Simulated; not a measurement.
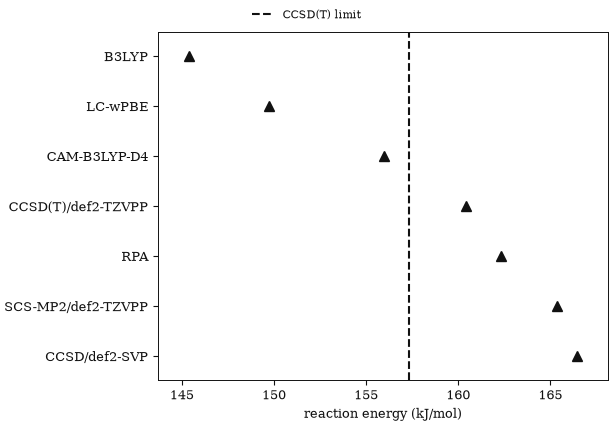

Electronic reaction energy of CH₈BGeN (B[N](C)[GeH3]) + B₂H₂O (B1BO1) → B₃H₃O (BB1BO1) + CH₇GeN (C[NH][GeH3]) (SMILES in brackets) at several levels (functionals in def2-TZVPP unless a basis is named), isolated molecules at PBE0-D4 triple-zeta geometries, minima by their frequencies, no zero-point or thermal terms. The line is frozen-core CCSD(T) at the basis limit (MP2 extrapolated from triple and quadruple zeta, plus CCSD(T) less MP2 in a smaller set). RPA holds a correlation term that converges slowly with the basis, so part of the distance to the limit is basis error. No dispersion term is added to B3LYP and LC-wPBE. The distance of CCSD(T)/def2-TZVPP, SCS-MP2/def2-TZVPP and CCSD/def2-SVP to the limit includes basis error.

**What do zero-point energy and temperature add?**

Zero-point change −1.5 kJ/mol; at 298.15 K and 1 bar the CCSD(T) limit plus thermal terms gives an enthalpy of reaction of 157.2 and a free energy of 151.4 kJ/mol (harmonic PBE0-D4 modes, ideal gas).

**Which level comes closest to the line (CCSD(T) limit), and which misses most?**

Closest CAM-B3LYP-D4 (155.9 kJ/mol), against 157.3 kJ/mol; farthest B3LYP (145.4 kJ/mol).

Known limits of this run: no scalar relativity up to krypton; outer-core shells are correlated without core-valence functions, which makes the correlated values less sure.
